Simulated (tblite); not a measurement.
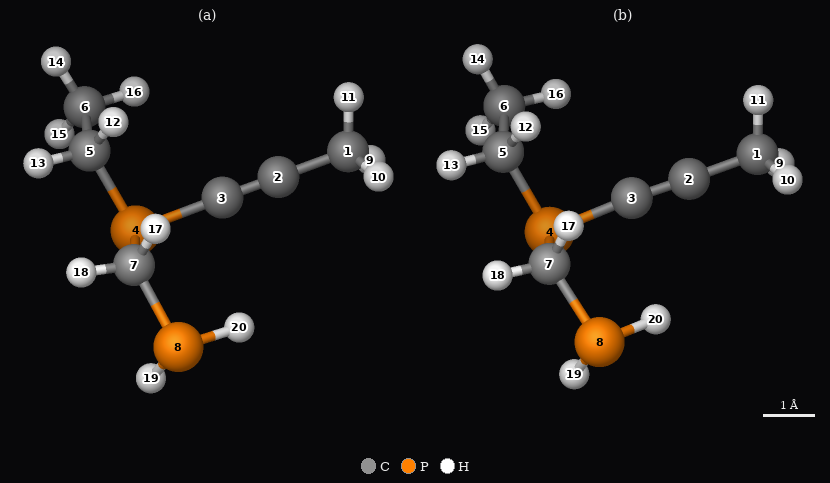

The structure of C₆H₁₂P₂ before (left) and after (right) a relaxation, at one scale.

The picture is a ball-and-stick view, seen at a tilt.

Computed with tblite 0.8.0, GFN2-xTB geometry optimisation, gas phase. 

### Summarise the run.

H19 moves most after the best rigid fit: 0.19 Å. By element the largest moves are H 0.19 Å, P 0.16 Å, C 0.12 Å. Near-neighbour distances that change, for instance: C3–P4 1.846 → 1.765 Å, C1–C2 1.478 → 1.445 Å, P8–H19 1.418 → 1.395 Å, C2–C3 1.184 → 1.205 Å. Among the angles between lasting bonds that change: C2–C3–P4 178.9° → 174.1°, H19–P8–H20 95.3° → 91.6°, C3–P4–C7 100.2° → 97.0°. The energy falls by 18.3 kJ/mol in 76 geometry steps. The run took 0.64 s on 1 thread of Arm Neoverse V1, on a shared host.
